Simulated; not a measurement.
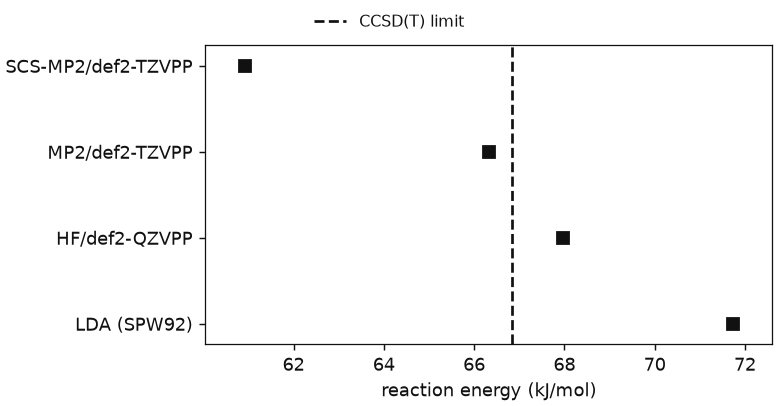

Electronic reaction energy of SnICl₃ ([Cl][Sn]([Cl])([Cl])[I]) + SiH₄O₄ (O[Si](O)(O)O) → SnSiH₃O₄Cl₃ (O[Si](O)(O)[O][Sn]([Cl])([Cl])[Cl]) + HI (I) (SMILES in brackets) at several levels (functionals in def2-TZVPP unless a basis is named), isolated molecules at PBE0-D4 triple-zeta geometries, minima by their frequencies, no zero-point or thermal terms. The line is frozen-core CCSD(T) at the basis limit (MP2 extrapolated from triple and quadruple zeta, plus CCSD(T) less MP2 in a smaller set). The distance of SCS-MP2/def2-TZVPP and MP2/def2-TZVPP to the limit includes basis error. Core potentials past Kr. The limit lies 12.3 kJ/mol from CCSD(T)/def2-TZVPP, so the line itself is uncertain by a part of that.

What range do the values span, the line included?

Answer. From 60.9 kJ/mol (SCS-MP2/def2-TZVPP) to 71.7 kJ/mol (LDA (SPW92)).

Give the values.

Answer.
```tsv
level	kJ/mol	less CCSD(T) limit
SCS-MP2/def2-TZVPP	60.9	−5.9
MP2/def2-TZVPP	66.3	−0.5
HF/def2-QZVPP	68.0	1.1
LDA (SPW92)	71.7	4.9
CCSD(T) limit	66.8	0.0
```

Caveats: outer-core shells are correlated without core-valence functions, which makes the correlated values less sure; spin-orbit coupling is left out, and with Sn and I it can shift these values; one conformer of each flexible molecule.
